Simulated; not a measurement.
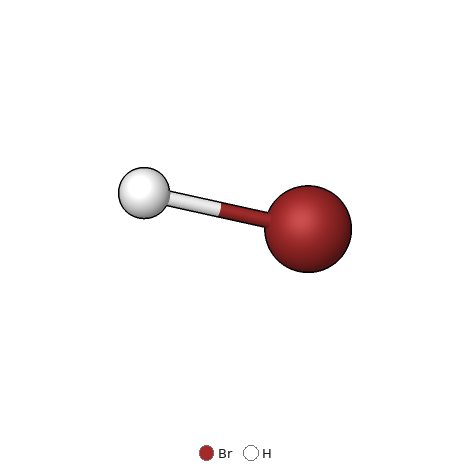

Harmonic vibrations computed with RKS PBE0-D4/def2-TZVP at a stationary point of the same level.

**Is this a minimum or a saddle point?**

A minimum: no imaginary frequency, and the lowest mode lies at 2668 cm⁻¹.

**How many vibrational modes are there, and where do they lie?**

1 modes: 2668 cm⁻¹.

Time and hardware: the PBE0-D4/def2-TZVP vibrational analysis behind this (2 atoms in its input) took 1.8 s on 4 threads of Arm Neoverse V2. The host was shared, so the time is rough. The program was a development build.
